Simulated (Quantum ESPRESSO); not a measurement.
# GaSb: relaxation of cell and atoms

- system: GaSb (2 atoms in the cell)
- method: Kohn-Sham DFT of a periodic cell, PBE, SSSP 1.3 efficiency PBE (Quantum ESPRESSO 7.5)

The run did not end well.

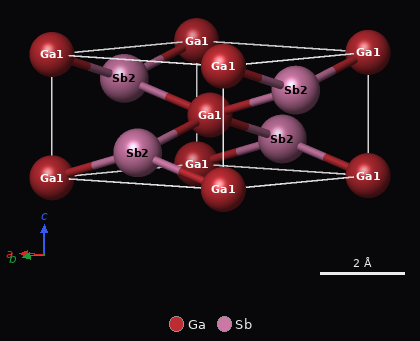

*The input geometry (ball-and-stick view of the cell 2 times as large as that of the calculation, set on its symmetry axes, seen at an oblique angle; atoms are numbered from 1 in the order of the input). An atom can appear more than once, as a periodic image.*

## The input
```
&CONTROL
  calculation = 'vc-relax'
  prefix = 'pwscf'
  outdir = './tmp'
  pseudo_dir = './pseudo'
  tprnfor = .true.
  tstress = .true.
  disk_io = 'low'
  nstep = 40
  forc_conv_thr = 0.0004
  etot_conv_thr = 1d-05
/
&SYSTEM
  ibrav = 0
  nat = 2
  ntyp = 2
  ecutwfc = 70
  ecutrho = 560
  nbnd = 21
  occupations = 'smearing'
  smearing = 'gaussian'
  degauss = 0.00734986
/
&ELECTRONS
  conv_thr = 4d-10
  electron_maxstep = 120
  mixing_beta = 0.5
/
&IONS
  ion_dynamics = 'bfgs'
/
&CELL
  cell_dynamics = 'bfgs'
  press = 60
  press_conv_thr = 0.3
/
ATOMIC_SPECIES
Ga    69.7230 Ga.pbe-dn-kjpaw_psl.1.0.0.UPF
Sb   121.7600 sb_pbe_v1.4.uspp.F.UPF
CELL_PARAMETERS angstrom
  -2.6750000000    2.6750000000    1.4750000000
   2.6750000000   -2.6750000000    1.4750000000
   2.6750000000    2.6750000000   -1.4750000000
ATOMIC_POSITIONS crystal
Ga     0.0000000000    0.0000000000    0.0000000000
Sb     0.7500000000    0.2500000000    0.5000000000
K_POINTS automatic
23 23 23 0 0 0
```

Hardware: 1 thread of Intel Xeon (Sapphire Rapids), 128 GiB of memory available, shared host.

Launch command:
```bash
OMP_NUM_THREADS=1 pw.x -in pw.in > pw.out
```

## What the program printed
```
This program is part of the open-source Quantum ESPRESSO suite
     for quantum simulation of materials; please cite
         "P. Giannozzi et al., J. Phys.:Condens. Matter 21 395502 (2009);
         "P. Giannozzi et al., J. Phys.:Condens. Matter 29 465901 (2017);
         "P. Giannozzi et al., J. Chem. Phys. 152 154105 (2020);
          URL
     in publications or presentations arising from this work. More details at

     file Ga.pbe-dn-kjpaw_psl.1.0.0.UPF: wavefunction(s)  4S renormalized
     Message from routine setup:
     using ibrav=0 with symmetry is DISCOURAGED, use correct ibrav instead

     G-vector sticks info
     --------------------
     sticks:   dense  smooth     PW     G-vecs:    dense   smooth      PW
     Sum        1765     893    289                63641    22527    4077

     Using Slab Decomposition

     bravais-lattice index     =            0
     lattice parameter (alat)  =       7.6731  a.u.
     unit-cell volume          =     284.9025 (a.u.)^3
     number of atoms/cell      =            2
     number of atomic types    =            2
     number of electrons       =        28.00
     number of Kohn-Sham states=           21
     kinetic-energy cutoff     =      70.0000  Ry
     charge density cutoff     =     560.0000  Ry
     scf convergence threshold =      4.0E-10
     mixing beta               =       0.5000
     number of iterations used =            8  plain     mixing
     energy convergence thresh.=      1.0E-05
     force convergence thresh. =      4.0E-04
     press convergence thresh. =      3.0E-01
     Exchange-correlation=  SLA  PW   PBX  PBC
                           (   1   4   3   4   0   0   0)
     nstep                     =           40

     celldm(1)=   7.673050  celldm(2)=   0.000000  celldm(3)=   0.000000
     celldm(4)=   0.000000  celldm(5)=   0.000000  celldm(6)=   0.000000

     crystal axes: (cart. coord. in units of alat)
               a(1) = (  -0.658802   0.658802   0.363264 )
               a(2) = (   0.658802  -0.658802   0.363264 )
               a(3) = (   0.658802   0.658802  -0.363264 )

     reciprocal axes: (cart. coord. in units 2 pi/alat)
               b(1) = ( -0.000000  0.758954  1.376408 )
               b(2) = (  0.758954 -0.000000  1.376408 )
               b(3) = (  0.758954  0.758954  0.000000 )

     PseudoPot. # 1 for Ga read from file:
     Ga.pbe-dn-kjpaw_psl.1.0.0.UPF
     Pseudo is Projector augmented-wave + core cor, Zval = 13.0
     Generated using "atomic" code by A. Dal Corso  v.5.1
     Shape of augmentation charge: PSQ
     Using radial grid of 1205 points,  6 beta functions with:
                l(1) =   0
                l(2) =   0
                l(3) =   1
                l(4) =   1
                l(5) =   2
                l(6) =   2
     Q(r) pseudized with 0 coefficients

     PseudoPot. # 2 for Sb read from file:
     sb_pbe_v1.4.uspp.F.UPF
     Pseudo is Ultrasoft + core correction, Zval = 15.0
     Generated by new atomic code, or converted to UPF format
     Using radial grid of  891 points,  6 beta functions with:
                l(1) =   0
                l(2) =   0
                l(3) =   1
                l(4) =   1
                l(5) =   2
                l(6) =   2
     Q(r) pseudized with  8 coefficients,  rinner =    1.350   1.350   1.350
                                                       1.350   1.350

     atomic species   valence    mass     pseudopotential
     Ga               13.00    69.72300     Ga( 1.00)
     Sb               15.00   121.76000     Sb( 1.00)

      8 Sym. Ops. (no inversion) found

   Cartesian axes

     site n.     atom                  positions (alat units)
         1        Ga     tau(   1) = (   0.0000000   0.0000000   0.0000000  )
         2        Sb     tau(   2) = (   0.0000000   0.6588016   0.1816322  )

     number of k points=   936  Gaussian smearing, width (Ry)=  0.0073

     Number of k-points >= 100: set verbosity='high' to print them.

     Dense  grid:    63641 G-vectors     FFT dimensions: (  60,  60,  60)

     Smooth grid:    22527 G-vectors     FFT dimensions: (  45,  45,  45)

     Initial potential from superposition of free atoms

     starting charge      26.9970, renormalised to      28.0000
     Starting wfcs are   18 randomized atomic wfcs +    3 random wfcs

     Self-consistent Calculation

     iteration #  1     ecut=    70.00 Ry     beta= 0.50
     Davidson diagonalization with overlap
     ethr =  1.00E-02,  avg # of iterations =  5.3

     total energy              =    -462.70303459 Ry
     estimated scf accuracy    <       0.69517187 Ry

     iteration #  2     ecut=    70.00 Ry     beta= 0.50
     Davidson diagonalization with overlap
     ethr =  2.48E-03,  avg # of iterations =  2.0

     total energy              =    -462.83332543 Ry
     estimated scf accuracy    <       0.01782115 Ry

     iteration #  3     ecut=    70.00 Ry     beta= 0.50
     Davidson diagonalization with overlap
     c_bands:  1 eigenvalues not converged
     ethr =  6.36E-05,  avg # of iterations =  9.8

     total energy              =    -462.86026580 Ry
     estimated scf accuracy    <       0.01044016 Ry

     iteration #  4     ecut=    70.00 Ry     beta= 0.50
     Davidson diagonalization with overlap
     ethr =  3.73E-05,  avg # of iterations =  1.8

     total energy              =    -462.86172045 Ry
     estimated scf accuracy    <       0.00478830 Ry

     iteration #  5     ecut=    70.00 Ry     beta= 0.50
     Davidson diagonalization with overlap
     ethr =  1.71E-05,  avg # of iterations =  5.1

     total energy              =    -462.86231599 Ry
     estimated scf accuracy    <       0.00010374 Ry

     iteration #  6     ecut=    70.00 Ry     beta= 0.50
     Davidson diagonalization with overlap
     c_bands:  1 eigenvalues not converged
     c_bands:  1 eigenvalues not converged
     c_bands:  1 eigenvalues not converged
     c_bands:  1 eigenvalues not converged
     c_bands:  1 eigenvalues not converged
     ethr =  3.70E-07,  avg # of iterations =  6.4

     total energy              =    -462.86246842 Ry
     estimated scf accuracy    <       0.00009725 Ry

     iteration #  7     ecut=    70.00 Ry     beta= 0.50
     Davidson diagonalization with overlap
     c_bands:  1 eigenvalues not converged
     ethr =  3.47E-07,  avg # of iterations =  1.1

     total energy              =    -462.86246843 Ry
     estimated scf accuracy    <       0.00001391 Ry

     iteration #  8     ecut=    70.00 Ry     beta= 0.50
     Davidson diagonalization with overlap
     c_bands:  1 eigenvalues not converged
     ethr =  4.97E-08,  avg # of iterations =  5.0

     total energy              =    -462.86247500 Ry
     estimated scf accuracy    <       0.00001254 Ry

     iteration #  9     ecut=    70.00 Ry     beta= 0.50
     Davidson diagonalization with overlap
     ethr =  4.48E-08,  avg # of iterations =  1.0

     total energy              =    -462.86247352 Ry
     estimated scf accuracy    <       0.00000748 Ry

     iteration # 10     ecut=    70.00 Ry     beta= 0.50
     Davidson diagonalization with overlap
     ethr =  2.67E-08,  avg # of iterations =  1.0

     total energy              =    -462.86247343 Ry
     estimated scf accuracy    <       0.00000117 Ry

     iteration # 11     ecut=    70.00 Ry     beta= 0.50
     Davidson diagonalization with overlap
     ethr =  4.17E-09,  avg # of iterations =  5.5

     total energy              =    -462.86247420 Ry
     estimated scf accuracy    <       0.00000085 Ry

     iteration # 12     ecut=    70.00 Ry     beta= 0.50
     Davidson diagonalization with overlap
     ethr =  3.04E-09,  avg # of iterations =  1.0

     total energy              =    -462.86247413 Ry
     estimated scf accuracy    <       0.00000029 Ry

     iteration # 13     ecut=    70.00 Ry     beta= 0.50
     Davidson diagonalization with overlap
     ethr =  1.02E-09,  avg # of iterations =  5.0

     total energy              =    -462.86247412 Ry
     estimated scf accuracy    <       0.00000150 Ry

     iteration # 14     ecut=    70.00 Ry     beta= 0.50
     Davidson diagonalization with overlap
     ethr =  1.02E-09,  avg # of iterations =  4.4

     total energy              =    -462.86247419 Ry
     estimated scf accuracy    <       0.00000006 Ry

     iteration # 15     ecut=    70.00 Ry     beta= 0.50
     Davidson diagonalization with overlap
     ethr =  2.25E-10,  avg # of iterations =  1.5

     total energy              =    -462.86247419 Ry
     estimated scf accuracy    <          8.7E-09 Ry

     iteration # 16     ecut=    70.00 Ry     beta= 0.50
     Davidson diagonalization with overlap
     ethr =  3.10E-11,  avg # of iterations =  5.0

     total energy              =    -462.86247420 Ry
     estimated scf accuracy    <          2.0E-09 Ry

     iteration # 17     ecut=    70.00 Ry     beta= 0.50
     Davidson diagonalization with overlap
     ethr =  7.23E-12,  avg # of iterations =  2.0

     End of self-consistent calculation

     Number of k-points >= 100: set verbosity='high' to print the bands.

     the Fermi energy is    12.1795 ev

!    total energy              =    -462.86247420 Ry
     estimated scf accuracy    <          9.6E-12 Ry
     smearing contrib. (-TS)   =      -0.00026478 Ry
     internal energy E=F+TS    =    -462.86220942 Ry

     The total energy is F=E-TS. E is the sum of the following terms:
     one-electron contribution =    -158.01988428 Ry
     hartree contribution      =     103.77964266 Ry
     xc contribution           =     -82.32989171 Ry
     ewald contribution        =    -215.12577326 Ry
     one-center paw contrib.   =    -111.16630283 Ry

     convergence has been achieved in  17 iterations

     Forces acting on atoms (cartesian axes, Ry/au):

     atom    1 type  1   force =     0.00000000    0.00000000    0.00000000
     atom    2 type  2   force =     0.00000000    0.00000000    0.00000000

     Total force =     0.000000     Total SCF correction =     0.000000

     Computing stress (Cartesian axis) and pressure

          total   stress  (Ry/bohr**3)                   (kbar)     P=       96.41
   0.00060841  -0.00000000   0.00000000           89.50       -0.00        0.00
  -0.00000000   0.00060841   0.00000000           -0.00       89.50        0.00
  -0.00000000   0.00000000   0.00074936           -0.00        0.00      110.23

     BFGS Geometry Optimization
     Energy error            =      1.4E-03 Ry
     Gradient error          =      0.0E+00 Ry/Bohr
     Cell gradient error     =      5.0E+01 kbar

     number of scf cycles    =   1
     number of bfgs steps    =   0

     enthalpy           new  =    -462.7462705469 Ry

     new trust radius        =       0.0288199842 bohr
     new conv_thr            =       0.0000000004 Ry

     new unit-cell volume =    290.22301 a.u.^3 (    43.00661 Ang^3 )
     density =      7.39340 g/cm^3

CELL_PARAMETERS (angstrom)
  -2.688410939   2.688410939   1.487592376
   2.688410939  -2.688410939   1.487592376
   2.688410939   2.688410939  -1.487592376

ATOMIC_POSITIONS (crystal)
Ga               0.0000000000        0.0000000000        0.0000000000
Sb               0.7500000000        0.2500000000        0.5000000000

     NEW-OLD atomic charge density approx. for the potential
     New effective cutoffs (rho, wfc):  553.81   69.30

     Self-consistent Calculation

     iteration #  1     ecut=    70.00 Ry     beta= 0.50
     Davidson diagonalization with overlap
     c_bands:  1 eigenvalues not converged
     c_bands:  1 eigenvalues not converged
     c_bands:  1 eigenvalues not converged
     ethr =  1.00E-06,  avg # of iterations =  5.0

     total energy              =    -462.86562581 Ry
     estimated scf accuracy    <       0.00019889 Ry

     iteration #  2     ecut=    70.00 Ry     beta= 0.50
     Davidson diagonalization with overlap
     ethr =  7.10E-07,  avg # of iterations =  4.9

     total energy              =    -462.86572458 Ry
     estimated scf accuracy    <       0.00009743 Ry

     iteration #  3     ecut=    70.00 Ry     beta= 0.50
     Davidson diagonalization with overlap
     ethr =  3.48E-07,  avg # of iterations =  1.0

     total energy              =    -462.86572931 Ry
     estimated scf accuracy    <       0.00002739 Ry

     iteration #  4     ecut=    70.00 Ry     beta= 0.50
     Davidson diagonalization with overlap
     ethr =  9.78E-08,  avg # of iterations =  2.0

     total energy              =    -462.86572971 Ry
     estimated scf accuracy    <       0.00001383 Ry

     iteration #  5     ecut=    70.00 Ry     beta= 0.50
     Davidson diagonalization with overlap
     ethr =  4.94E-08,  avg # of iterations =  2.0

     total energy              =    -462.86573080 Ry
     estimated scf accuracy    <       0.00000087 Ry

     iteration #  6     ecut=    70.00 Ry     beta= 0.50
     Davidson diagonalization with overlap
     ethr =  3.12E-09,  avg # of iterations =  5.1

     total energy              =    -462.86573170 Ry
     estimated scf accuracy    <       0.00000005 Ry

     iteration #  7     ecut=    70.00 Ry     beta= 0.50
     Davidson diagonalization with overlap
     ethr =  1.91E-10,  avg # of iterations =  1.8

     total energy              =    -462.86573170 Ry
     estimated scf accuracy    <       0.00000004 Ry

     iteration #  8     ecut=    70.00 Ry     beta= 0.50
     Davidson diagonalization with overlap
     ethr =  1.37E-10,  avg # of iterations =  4.6

     total energy              =    -462.86573171 Ry
     estimated scf accuracy    <          4.0E-09 Ry

     iteration #  9     ecut=    70.00 Ry     beta= 0.50
     Davidson diagonalization with overlap
     ethr =  1.44E-11,  avg # of iterations =  4.3

     total energy              =    -462.86573171 Ry
     estimated scf accuracy    <          1.9E-09 Ry

     iteration # 10     ecut=    70.00 Ry     beta= 0.50
     Davidson diagonalization with overlap
     ethr =  6.70E-12,  avg # of iterations =  2.0

     total energy              =    -462.86573171 Ry
     estimated scf accuracy    <          1.1E-09 Ry

     iteration # 11     ecut=    70.00 Ry     beta= 0.50
     Davidson diagonalization with overlap
     ethr =  3.93E-12,  avg # of iterations =  1.6

     End of self-consistent calculation

     Number of k-points >= 100: set verbosity='high' to print the bands.

     the Fermi energy is    11.8725 ev

!    total energy              =    -462.86573171 Ry
     estimated scf accuracy    <          2.8E-10 Ry
     smearing contrib. (-TS)   =      -0.00026925 Ry
     internal energy E=F+TS    =    -462.86546246 Ry

     The total energy is F=E-TS. E is the sum of the following terms:
     one-electron contribution =    -160.13666183 Ry
     hartree contribution      =     104.53162078 Ry
     xc contribution           =     -82.30534903 Ry
     ewald contribution        =    -213.79998047 Ry
     one-center paw contrib.   =    -111.15509192 Ry

     convergence has been achieved in  11 iterations

     Forces acting on atoms (cartesian axes, Ry/au):

     atom    1 type  1   force =     0.00000000    0.00000000    0.00000000
     atom    2 type  2   force =     0.00000000    0.00000000    0.00000000

     Total force =     0.000000     Total SCF correction =     0.000000

     Computing stress (Cartesian axis) and pressure

          total   stress  (Ry/bohr**3)                   (kbar)     P=       79.39
   0.00050324   0.00000000   0.00000000           74.03        0.00        0.00
   0.00000000   0.00050324  -0.00000000            0.00       74.03       -0.00
   0.00000000   0.00000000   0.00061256            0.00        0.00       90.11

     Energy error            =      1.1E-03 Ry
     Gradient error          =      0.0E+00 Ry/Bohr
     Cell gradient error     =      3.0E+01 kbar

     number of scf cycles    =   2
     number of bfgs steps    =   1

     enthalpy           old  =    -462.7462705469 Ry
     enthalpy           new  =    -462.7473579538 Ry

     CASE: enthalpy          _new < enthalpy          _old

     new trust radius        =       0.0317257815 bohr
     new conv_thr            =            4.0E-12 Ry

     new unit-cell volume =    295.49939 a.u.^3 (    43.78849 Ang^3 )
     density =      7.26138 g/cm^3

CELL_PARAMETERS (angstrom)
  -2.700196857   2.700196857   1.501443989
   2.700196857  -2.700196857   1.501443989
   2.700196857   2.700196857  -1.501443989

ATOMIC_POSITIONS (crystal)
Ga               0.0000000000        0.0000000000        0.0000000000
Sb               0.7500000000        0.2500000000        0.5000000000

     NEW-OLD atomic charge density approx. for the potential
     New effective cutoffs (rho, wfc):  548.97   68.70

     Self-consistent Calculation

     iteration #  1     ecut=    70.00 Ry     beta= 0.50
     Davidson diagonalization with overlap
     c_bands:  1 eigenvalues not converged
     c_bands:  1 eigenvalues not converged
     c_bands:  1 eigenvalues not converged
     c_bands:  1 eigenvalues not converged
     ethr =  1.00E-06,  avg # of iterations =  5.6

     total energy              =    -462.86829643 Ry
     estimated scf accuracy    <       0.00017348 Ry

     iteration #  2     ecut=    70.00 Ry     beta= 0.50
     Davidson diagonalization with overlap
     ethr =  6.20E-07,  avg # of iterations =  4.9

     total energy              =    -462.86838190 Ry
     estimated scf accuracy    <       0.00008196 Ry

     iteration #  3     ecut=    70.00 Ry     beta= 0.50
     Davidson diagonalization with overlap
     ethr =  2.93E-07,  avg # of iterations =  1.0

     total energy              =    -462.86838566 Ry
     estimated scf accuracy    <       0.00002299 Ry

     iteration #  4     ecut=    70.00 Ry     beta= 0.50
     Davidson diagonalization with overlap
     ethr =  8.21E-08,  avg # of iterations =  2.1

     total energy              =    -462.86838661 Ry
     estimated scf accuracy    <       0.00000977 Ry

     iteration #  5     ecut=    70.00 Ry     beta= 0.50
     Davidson diagonalization with overlap
     ethr =  3.49E-08,  avg # of iterations =  1.3

     total energy              =    -462.86838723 Ry
     estimated scf accuracy    <       0.00000068 Ry

     iteration #  6     ecut=    70.00 Ry     beta= 0.50
     Davidson diagonalization with overlap
     ethr =  2.43E-09,  avg # of iterations =  5.1

     total energy              =    -462.86838784 Ry
     estimated scf accuracy    <       0.00000005 Ry

     iteration #  7     ecut=    70.00 Ry     beta= 0.50
     Davidson diagonalization with overlap
     ethr =  1.82E-10,  avg # of iterations =  1.4

     total energy              =    -462.86838783 Ry
     estimated scf accuracy    <       0.00000006 Ry

     iteration #  8     ecut=    70.00 Ry     beta= 0.50
     Davidson diagonalization with overlap
     ethr =  1.82E-10,  avg # of iterations =  2.0

     total energy              =    -462.86838783 Ry
     estimated scf accuracy    <       0.00000002 Ry

     iteration #  9     ecut=    70.00 Ry     beta= 0.50
     Davidson diagonalization with overlap
     ethr =  5.90E-11,  avg # of iterations =  5.0

     total energy              =    -462.86838784 Ry
     estimated scf accuracy    <          1.4E-09 Ry

     iteration # 10     ecut=    70.00 Ry     beta= 0.50
     Davidson diagonalization with overlap
     ethr =  5.00E-12,  avg # of iterations =  4.9

     total energy              =    -462.86838784 Ry
     estimated scf accuracy    <          5.2E-10 Ry

     iteration # 11     ecut=    70.00 Ry     beta= 0.50
     Davidson diagonalization with overlap
     ethr =  1.86E-12,  avg # of iterations =  1.1
```

## What the run reported

- outcome: stopped at the time limit
- space group (tolerance 0.01 Å): I-4m2 (119)
- wall time: 67 min
- peak memory: 1.1 GiB

The run was cut off by its time limit, so the output is incomplete.
